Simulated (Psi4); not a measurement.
# triplet H2SO4 at 3 levels

We compute a comparison of 3 runs (U-r2SCAN/cc-pVDZ, UBLYP/cc-pVDZ, UTPSS/cc-pVDZ) of triplet H2SO4. 

Program for the calculation: Psi4 1.11.

3 further runs of the same task are left out: 2 that didn't finish, 1 set aside as unsound or not needed. Runs told in other sessions of the task aren't counted.

**1. Starting point**

H2SO4 has 7 atoms, charge 0, and is taken as a triplet. As SMILES of the parent species, `O=S(=O)(O)O`. The coordinates come from a PBE0-D4/def2-TZVP relaxation. This is one conformer, not always the lowest. That shape belongs to the parent species and isn't relaxed for this state.

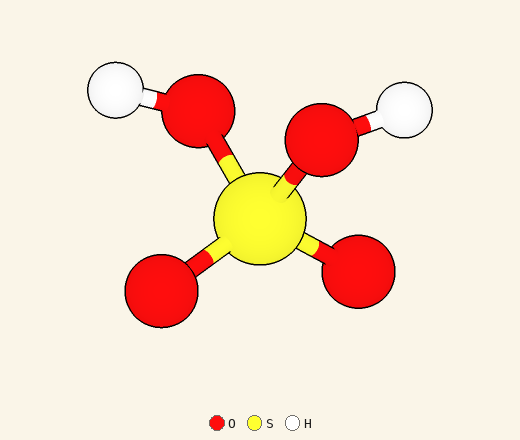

Viewed from a chosen angle; oxygen red, sulfur yellow, hydrogen white.

**2. Energy and gradient at U-r2SCAN/cc-pVDZ (run 1)**

The input, job.py:

```python
import psi4

psi4.set_memory(2200000000)
psi4.set_num_threads(1)
psi4.core.set_output_file('h2o4s.out', False)

mol = psi4.geometry("""
0 3
O     -1.84652699    -0.70174980    -2.48028444
S     -0.82206866    -0.24054324    -0.05181629
O     -2.20670878    -0.48429901     2.22483126
O      0.33862002     2.50817679    -0.17485636
O      1.60987658    -1.93800863     0.29766966
H      0.58453008     3.12226219     1.52901520
H      2.34229663    -2.26580052    -1.34454014
units au
symmetry c1
""")

options = {'basis': 'cc-pVDZ', 'reference': 'uks', 'puream': True, 'e_convergence': 1e-09, 'd_convergence': 1e-08, 'scf_type': 'pk', 'dft_radial_points': 99, 'dft_spherical_points': 590, 'maxiter': 100}
psi4.set_options(options)

E = psi4.gradient("R2SCAN", molecule=mol)
print('gradient / Eh bohr^-1')
print(E.np.round(6))
```

Run with:

```bash
$ python job.py
```

h2o4s.out:

```text
[...]
  Running in c1 symmetry.
[...]
  Nuclear repulsion =  290.956748027127333
[...]
  Multiplicity = 3
[...]
  Nalpha       = 26
  Nbeta        = 24
[...]
    Number of basis functions: 84
[...]
   @UKS iter   1:  -699.44585671741754    1.00184e+00   1.09305e-02 DIIS/ADIIS
[...]
   @UKS iter  19:  -699.77364185273996   -6.82121e-13   6.46105e-09 DIIS
[...]
   @S^2 Observed:                2.006479206E+00
[...]
    Orbital Energies [Eh]
    ---------------------
    Alpha Occupied:
       1A    -88.856684     2A    -19.087995     3A    -19.087972
       4A    -19.046628     5A    -19.046624     6A     -8.131898
       7A     -6.076972     8A     -6.076246     9A     -6.076067
      10A     -1.226881    11A     -1.098242    12A     -1.084439
      13A     -1.080811    14A     -0.703072    15A     -0.634890
      16A     -0.551095    17A     -0.533604    18A     -0.497101
      19A     -0.463870    20A     -0.443716    21A     -0.403206
      22A     -0.403039    23A     -0.370082    24A     -0.369537
      25A     -0.356293    26A     -0.044865
    Alpha Virtual:
[...]
  @UKS Final Energy:  -699.77364185273996
   => Energetics <=
    Nuclear Repulsion Energy =            290.9567480271273325
    One-Electron Energy =               -1539.7700548479729150
    Two-Electron Energy =                 609.8068281665795212
    DFT Exchange-Correlation Energy =     -60.7671631984738596
    Empirical Dispersion Energy =           0.0000000000000000
    VV10 Nonlocal Energy =                  0.0000000000000000
    Total Energy =                       -699.7736418527399564
  UHF NO Occupations:
  HONO-2 :   24  A 1.9990642
  HONO-1 :   25  A 1.0000000
[...]
 Multipole Moments:
 ------------------------------------------------------------------------------------
     Multipole            Electronic (a.u.)      Nuclear  (a.u.)        Total (a.u.)
 ------------------------------------------------------------------------------------
 L = 1.  Multiply by 2.5417464519 to convert [e a0] to [Debye]
 Dipole X            :         -1.8343645            2.0264325            0.1920680
 Dipole Y            :         -0.5367923            0.5929766            0.0561843
 Dipole Z            :         -0.1156255            0.1277215            0.0120960
 Magnitude           :                                                    0.2004821
[...]
  -Total Gradient:
     Atom            X                  Y                   Z
    ------   -----------------  -----------------  -----------------
       1        0.052594057907     0.028021661656     0.094552181163
       2       -0.031932740727    -0.009342663697    -0.002017987321
       3        0.069928311614     0.007831282714    -0.086822752048
       4       -0.006948519815    -0.049723293529     0.057571074941
       5       -0.025851576119     0.040124239414    -0.059639156344
       6       -0.018545927259    -0.031732688163    -0.063703411758
       7       -0.039908695819     0.014626848141     0.060018132440
[...]
```

The script printed:

```text
gradient / Eh bohr^-1
[[ 0.052594  0.028022  0.094552]
 [-0.031933 -0.009343 -0.002018]
 [ 0.069928  0.007831 -0.086823]
 [-0.006949 -0.049723  0.057571]
 [-0.025852  0.040124 -0.059639]
 [-0.018546 -0.031733 -0.063703]
 [-0.039909  0.014627  0.060018]]
```

Wall time 2.4 min (1 thread of Intel Xeon Platinum 8259CL at 2.50GHz (Skylake/Cascade Lake), shared host); peak memory 1.5 GiB.

**3. A single-point energy at UBLYP/cc-pVDZ (run 2)**

The input, calc.in:

```
memory 2200 mb

molecule m {
  0 3
  O     -1.84652699    -0.70174980    -2.48028444
  S     -0.82206866    -0.24054324    -0.05181629
  O     -2.20670878    -0.48429901     2.22483126
  O      0.33862002     2.50817679    -0.17485636
  O      1.60987658    -1.93800863     0.29766966
  H      0.58453008     3.12226219     1.52901520
  H      2.34229663    -2.26580052    -1.34454014
  units bohr
  symmetry c1
  no_reorient
  no_com
}

set basis cc-pVDZ
set reference uks
set puream true
set e_convergence 1e-09
set d_convergence 1e-08
set scf_type pk
set dft_radial_points 99
set dft_spherical_points 590
set maxiter 100

E, wfn = energy('blyp', return_wfn=True)
oeprop(wfn, 'MULLIKEN_CHARGES', 'DIPOLE', 'WIBERG_LOWDIN_INDICES', title='BLYP')
```

Run with:

```bash
$ psi4 -i calc.in -o calc.out -n 1
```

calc.out, shortened:

```text
[...]
  Running in c1 symmetry.
[...]
  Nuclear repulsion =  290.956748027127333
[...]
  Multiplicity = 3
[...]
  Nalpha       = 26
  Nbeta        = 24
[...]
    Number of basis functions: 84
[...]
   @UKS iter   1:  -699.45595396714498    1.14296e+00   1.28003e-02 DIIS/ADIIS
[...]
   @UKS iter  18:  -699.89768004601660   -4.83169e-11   6.79593e-09 DIIS
[...]
   @S^2 Observed:                2.002836903E+00
[...]
  @UKS Final Energy:  -699.89768004601660
   => Energetics <=
    Nuclear Repulsion Energy =            290.9567480271273325
    One-Electron Energy =               -1540.0919085607292800
    Two-Electron Energy =                 610.1478102913318935
    DFT Exchange-Correlation Energy =     -60.9103298037465777
    Empirical Dispersion Energy =           0.0000000000000000
    VV10 Nonlocal Energy =                  0.0000000000000000
    Total Energy =                       -699.8976800460166032
  UHF NO Occupations:
  HONO-2 :   24  A 1.9995379
  HONO-1 :   25  A 1.0000000
[...]
 Multipole Moments:
 ------------------------------------------------------------------------------------
     Multipole            Electronic (a.u.)      Nuclear  (a.u.)        Total (a.u.)
 ------------------------------------------------------------------------------------
 L = 1.  Multiply by 2.5417464519 to convert [e a0] to [Debye]
 Dipole X            :         27.2668380          -27.0641852            0.2026528
 Dipole Y            :          7.9785665           -7.9192754            0.0592911
 Dipole Z            :          1.7184694           -1.7057046            0.0127648
 Magnitude           :                                                    0.2115337
[...]
  Mulliken Charges: (a.u.)
   Center  Symbol    Alpha    Beta     Spin     Total
       1     O     4.25517  3.97709  0.27808 -0.23226
       2     S     7.66330  7.52234  0.14096  0.81436
       3     O     4.25518  3.97708  0.27811 -0.23226
       4     O     4.18293  3.88199  0.30093 -0.06492
       5     O     4.18293  3.88199  0.30094 -0.06492
       6     H     0.73025  0.37975  0.35050 -0.11001
       7     H     0.73024  0.37976  0.35049 -0.11000
   Total alpha = 26.00000, Total beta = 24.00000, Total charge =  0.00000
  Wiberg Bond Indices using Orthogonal Lowdin Orbitals:
[...]
```

It took 44 s on 1 thread of Intel Xeon Platinum 8259CL at 2.50GHz (Skylake/Cascade Lake), shared host; peak memory 1.2 GiB.

**4. A single-point energy at UTPSS/cc-pVDZ (run 3)**

The input, input.json:

```json
{
 "schema_name": "qcschema_input",
 "schema_version": 1,
 "molecule": {
  "schema_name": "qcschema_molecule",
  "schema_version": 2,
  "symbols": ["O", "S", "O", "O", "O", "H", "H"],
  "geometry": [-1.84652699, -0.7017498, -2.48028444, -0.82206866, -0.24054324, -0.05181629, -2.20670878, -0.48429901, 2.22483126, 0.33862002, 2.50817679, -0.17485636, 1.60987658, -1.93800863, 0.29766966, 0.58453008, 3.12226219, 1.5290152, 2.34229663, -2.26580052, -1.34454014],
  "molecular_charge": 0,
  "molecular_multiplicity": 3,
  "fix_symmetry": "c1",
  "fix_com": true,
  "fix_orientation": true
 },
 "driver": "energy",
 "model": {
  "method": "tpss",
  "basis": "cc-pVDZ"
 },
 "keywords": {
  "reference": "uks",
  "puream": true,
  "e_convergence": 1e-09,
  "d_convergence": 1e-08,
  "scf_type": "pk",
  "dft_radial_points": 99,
  "dft_spherical_points": 590,
  "maxiter": 100
 }
}
```

Run with:

```bash
$ psi4 --qcschema input.json -n 1 --memory 2200MB
```

stdout:

```text
[...]
  Running in c1 symmetry.
[...]
  Nuclear repulsion =  290.956748027127333
[...]
  Multiplicity = 3
[...]
  Nalpha       = 26
  Nbeta        = 24
[...]
    Number of basis functions: 84
[...]
   @UKS iter   1:  -699.61747176637584    1.06038e+00   1.17790e-02 DIIS/ADIIS
[...]
   @UKS iter  19:  -699.99415768734116   -7.95808e-13   5.84739e-09 DIIS
[...]
   @S^2 Observed:                2.004241785E+00
[...]
    Orbital Energies [Eh]
    ---------------------
    Alpha Occupied:
       1A    -88.665860     2A    -19.010585     3A    -19.010566
       4A    -18.969808     5A    -18.969805     6A     -8.007966
       7A     -5.987677     8A     -5.987023     9A     -5.986971
      10A     -1.182495    11A     -1.058132    12A     -1.043621
      13A     -1.038670    14A     -0.677036    15A     -0.611944
      16A     -0.529170    17A     -0.511859    18A     -0.476652
      19A     -0.443280    20A     -0.423127    21A     -0.383270
      22A     -0.383019    23A     -0.350410    24A     -0.350214
      25A     -0.337874    26A     -0.037382
    Alpha Virtual:
[...]
  @UKS Final Energy:  -699.99415768734116
   => Energetics <=
    Nuclear Repulsion Energy =            290.9567480271273325
    One-Electron Energy =               -1540.1006634133163971
    Two-Electron Energy =                 610.1554688677199465
    DFT Exchange-Correlation Energy =     -61.0057111688720042
    Empirical Dispersion Energy =           0.0000000000000000
    VV10 Nonlocal Energy =                  0.0000000000000000
    Total Energy =                       -699.9941576873411577
  UHF NO Occupations:
  HONO-2 :   24  A 1.9993466
  HONO-1 :   25  A 1.0000000
[...]
 Multipole Moments:
 ------------------------------------------------------------------------------------
     Multipole            Electronic (a.u.)      Nuclear  (a.u.)        Total (a.u.)
 ------------------------------------------------------------------------------------
 L = 1.  Multiply by 2.5417464519 to convert [e a0] to [Debye]
 Dipole X            :         27.2893161          -27.0641852            0.2251309
 Dipole Y            :          7.9851337           -7.9192754            0.0658583
 Dipole Z            :          1.7198810           -1.7057046            0.0141763
 Magnitude           :                                                    0.2349940
[...]
```

The result, in JSON:

```text
{
 "driver": "energy",
 "model": {
  "method": "tpss",
  "basis": "cc-pVDZ"
 },
 "success": true,
 "return_result": -699.9941576873412,
 "properties": {
  "calcinfo_nbasis": 84,
  "calcinfo_nmo": 84,
  "calcinfo_nalpha": 26,
  "calcinfo_nbeta": 24,
  "calcinfo_natom": 7,
  "nuclear_repulsion_energy": 290.95674802712733,
  "return_energy": -699.9941576873412,
  "scf_one_electron_energy": -1540.1006634133164,
  "scf_two_electron_energy": 610.15546886772,
  "scf_xc_energy": -61.005711168872004,
  "scf_dipole_moment": [0.22513087080997352, 0.0658582890943844, 0.014176343696984617],
  "scf_total_energy": -699.9941576873412,
  "scf_iterations": 19
 }
}
```

It took 2.3 min on 1 thread of Intel Xeon Platinum 8259CL at 2.50GHz (Skylake/Cascade Lake), shared host; peak memory 1.5 GiB.

**5. Overview of the runs**

| run | level | task | energy (Eh) | dipole moment (D) | HOMO energy (eV) | ⟨S²⟩ | wall time |
| --- | --- | --- | --- | --- | --- | --- | --- |
| 1 | U-r2SCAN/cc-pVDZ | gradient | -699.773642 | 0.51 | -1.22 | 2.006 | 2.4 min |
| 2 | UBLYP/cc-pVDZ | energy | -699.897680 | 0.54 | -1.00 | 2.003 | 44 s |
| 3 | UTPSS/cc-pVDZ | energy | -699.994158 | 0.60 | -1.02 | 2.004 | 2.3 min |

**6. Outcome**

| quantity | value |
| --- | --- |
| run 3: total energy | -699.99416 Eh |
| run 3: dipole moment | 0.60 D |
| run 3: HOMO energy (highest over α and β) | -1.02 eV |
| run 3: ⟨S²⟩ | 2.004 |

What this shows: The dipole moment (its size) runs from 0.51 D (U-r2SCAN/cc-pVDZ) to 0.60 D (UTPSS/cc-pVDZ). Totals of different functionals can't be ranked against each other. All runs together took 5.4 min, the longest 2.4 min.
